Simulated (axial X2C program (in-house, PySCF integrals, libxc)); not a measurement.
## Run report: PrSe, relativistic diatomic calculation

PrSe, single determinant with M_S = 3/2 and |Λ| = 2 (not the lowest found). Computed at this level: PBE0, spin-free X2C-1e, Pr dyall-cv3z, Se dyall-cv3z (cores contracted) (axial X2C program (in-house, PySCF integrals, libxc)).

The input:
```
{"zs": [59, 34], "q": 0, "bas": ["dyall-cv3z", "dyall-cv3z"], "levels": ["PBE0", "HF", "M06", "r2SCAN", "TPSS"], "cc": true, "r0": 2.45, "thr": -2.0, "nmax": 140}
```

The line is the task of a batch: nuclear charges, charge, bases, the levels to run, a first guess of the distance and further settings. This report covers PBE0 without spin-orbit coupling. The log is that of the reference distance 2.503 Å.

Hardware: 2 CPU threads, shared host.

Launched within a batch (the task file carries these settings):
```bash
python <driver script> task.json out
```

Output:
```
spin-free X2C-1e  PBE0
basis functions 285  fitting functions 1481  grid points 5803
iter        total energy     max residual
   1     -11662.616559025     7.99e+00
   2     -11665.998432543     3.90e-02
   3     -11665.946325859     7.15e-02
   4     -11666.030421964     7.64e-03
   5     -11666.029517548     1.05e-02
   6     -11666.032007537     9.33e-04
   7     -11666.032036718     3.31e-04
   8     -11666.032053572     2.13e-04
   9     -11666.032070680     2.07e-04
  10     -11666.032082703     1.89e-04
  11     -11666.032092647     1.55e-04
  12     -11666.032112669     1.44e-04
  13     -11666.032113553     6.56e-05
  14     -11666.032115133     5.56e-05
  15     -11666.032115403     1.83e-05
  16     -11666.032115437     4.43e-05
  17     -11666.032115458     1.42e-05
  18     -11666.032115463     2.97e-06
  19     -11666.032115464     1.31e-06
converged
one-electron -16828.24955393  Coulomb 5044.78028261  exact exchange -75.48224680  xc functional -231.18346794  nuclear repulsion 424.10287060
```

The points of the curve:

| R (Å) | E (hartree) | dipole (D; origin at the first atom, positive when the second is positive) | highest filled (eV) | lowest empty (eV) |
| --- | --- | --- | --- | --- |
| 2.353 | −11666.029224 | −5.47 | −4.28 | −2.51 |
| 2.428 | −11666.032749 | −5.91 | −4.37 | −2.77 |
| 2.503 | −11666.032115 | −6.38 | −4.45 | −3.01 |
| 2.591 | −11666.027585 | −7.01 | −4.52 | −3.14 |
| 2.678 | −11666.020277 | −7.82 | −4.59 | −3.03 |

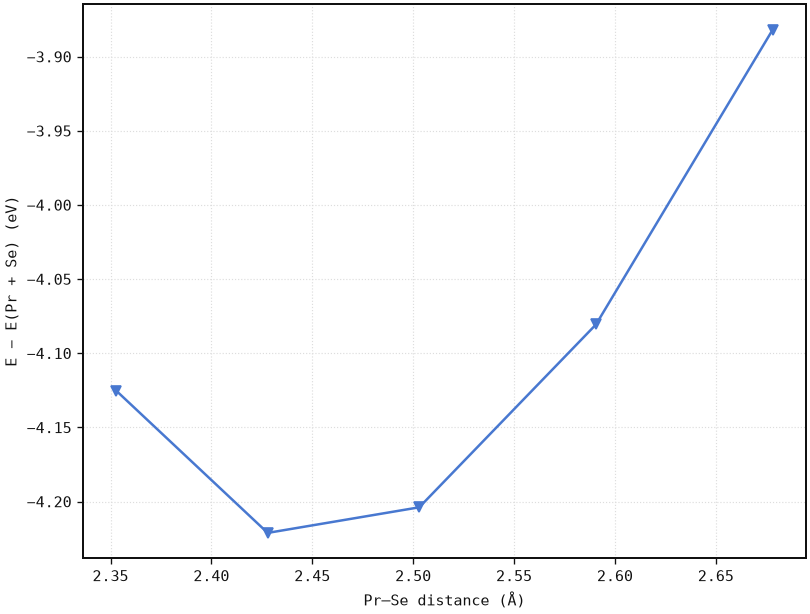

Figure 1. Energy at 5 bond lengths, for one set of occupations held fixed; the line joins the points. A polynomial of degree 3 through 5 points gives rₑ = 2.451 Å, ωₑ = 311.0 cm⁻¹ and Bₑ = 0.05501 cm⁻¹. The minimum lies 4.23 eV below Pr + Se, each computed as one determinant at the same level.

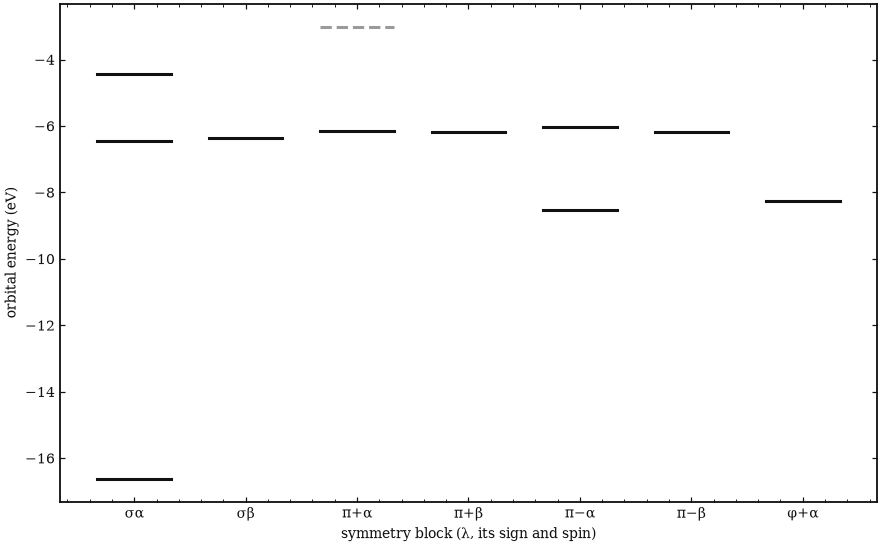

Figure 2. Orbital energies near the frontier at 2.50 Å, filled (solid) and empty (dashed); a label such as π−α means λ = −1 and α spin. The highest filled orbital (σα; 72 % Pr s, 19 % Pr d) lies at −4.45 eV, the lowest empty one (π+α; 90 % Pr f, 7 % Pr d) at −3.01 eV.

Summary:

| quantity | value |
| --- | --- |
| outcome | converged |
| bond length rₑ | 2.451 Å |
| ωₑ | 311.0 cm⁻¹ |
| energy at the minimum | −11666.03294 hartree |
| depth below the fragments | 4.23 eV |
| largest ⟨S²⟩ along the curve | 3.80 |
| wall time | 45 s (CPU time 91 s) |
